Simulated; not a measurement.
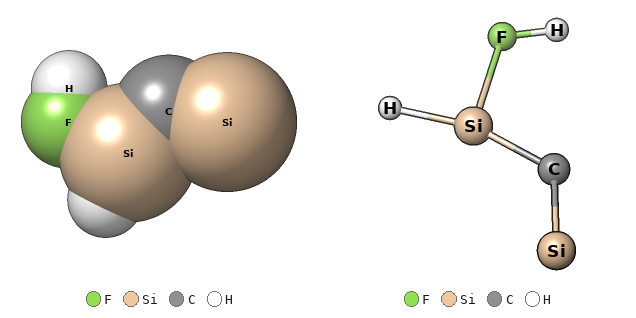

The picture comes from a calculation with the program.

Both panels show the same species.

State: charge +1, singlet.

Question: Which formula does it have?

Answer: CH2FSi2(+), 6 atoms: 1 carbon, 2 hydrogen, 1 fluorine and 2 silicon.

Question: How many atoms are distinct by symmetry?

Answer: 6: 1 F, 1 Si, 1 C, 1 Si, 1 H, 1 H.

Question: How many bonds of each kind are drawn?

Answer: 2 C–Si, 1 F–Si, 1 Si–H, 1 F–H. Sticks follow a distance rule.

Question: Which point group does it belong to?

Answer: Cs.

A run of the PBE0-D4/def2-TZVP calculation behind this (6 atoms in its input) took 62 s of wall time on 2 threads of Intel Xeon Platinum 8259CL. The host was shared with other jobs. The program was a development build.
